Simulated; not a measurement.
# Abstraction of F: C2H3F3 + C2HF2Ge → C2H3F2 + C2HF3Ge

Species: C2H3F3 (1,1,2-trifluoroethane) `FCC(F)F`, singlet; C2HF2Ge `C#[C][Ge]([F])[F]`, doublet; C2H3F2 `[CH2]C(F)F`, doublet; C2HF3Ge `C#[C][Ge]([F])([F])[F]`, singlet. A radical takes F: the energy is the difference in strength between the C–F bond broken and the Ge–F bond made.

Shapes, held fixed at every level: PBE0-D4/def2-TZVP. Flexible molecules stand in one conformer, not always the lowest. Programs: an electronic-structure code. The zero-point and thermal change to 298 K, harmonic and unscaled (PBE0-D4/def2-TZVP), is -10.6 kJ/mol.

```json
{"level": "MP2/def2-SVP", "kind": "perturbation theory", "ΔH(298 K) (kJ/mol)": "-92.9", "less CCSD(T)/def2-TZVPP": "+2.6"}
{"level": "MP2/def2-TZVPP", "kind": "perturbation theory", "ΔH(298 K) (kJ/mol)": "-96.7", "less CCSD(T)/def2-TZVPP": "-1.2"}
{"level": "SPW92/def2-TZVPP", "kind": "LDA", "ΔH(298 K) (kJ/mol)": "-45.3", "less CCSD(T)/def2-TZVPP": "+50.2"}
{"level": "r2SCAN-D4/def2-TZVPP", "kind": "meta-GGA", "ΔH(298 K) (kJ/mol)": "-88.3", "less CCSD(T)/def2-TZVPP": "+7.2"}
{"level": "PBE0-D4/def2-TZVPP", "kind": "global hybrid", "ΔH(298 K) (kJ/mol)": "-75.1", "less CCSD(T)/def2-TZVPP": "+20.4"}
{"level": "wB97X-V/def2-TZVPP", "kind": "range-separated hybrid", "ΔH(298 K) (kJ/mol)": "-81.3", "less CCSD(T)/def2-TZVPP": "+14.2"}
{"level": "CCSD/def2-TZVPP", "kind": "coupled cluster or CI", "ΔH(298 K) (kJ/mol)": "-99.5", "less CCSD(T)/def2-TZVPP": "-4.0"}
{"level": "CCSD(T)/def2-TZVPP", "kind": "coupled cluster or CI", "ΔH(298 K) (kJ/mol)": "-95.5", "less CCSD(T)/def2-TZVPP": "0.0"}
```

The highest level, CCSD(T)/def2-TZVPP, gives ΔH(298 K) = -95.5 kJ/mol; the levels span -99.5 to -45.3. The column of differences is taken from that level and isn't an error. No measured value is set beside it here. Open shells run unrestricted. Relativity is left out for Ge. Outer-core shells of Ge are correlated in most correlated rows, in sets that cover them unevenly.

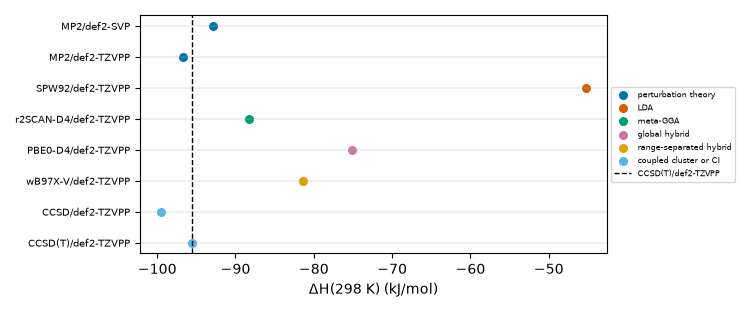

The values of the table, level by level.

Run times: 28 timed runs behind this (inputs of 6 to 8 atoms) needed 0.7 s to 3.3 min of wall time each (median 4.5 s), on 2 to 4 threads of AMD EPYC 7R13 or Arm Neoverse V1 (where recorded), plus one NVIDIA H100 GPU for one of the runs. Among them: PBE0-D4/def2-TZVPP single point (4 runs), 1.6 to 3 s each on 2 to 4 threads; CCSD(T)/def2-TZVPP single point (4 runs), 4.5 s to 3.3 min each on 2 to 4 threads, plus one NVIDIA H100 GPU for one of the runs. Launch command of the longest: `dft run in.yaml --threads 4 --pin off --events-out ev --progress --plain --max-ram 10444MiB`. This isn't a like-for-like benchmark. Some hosts and some GPUs were shared, and the program was a development build.
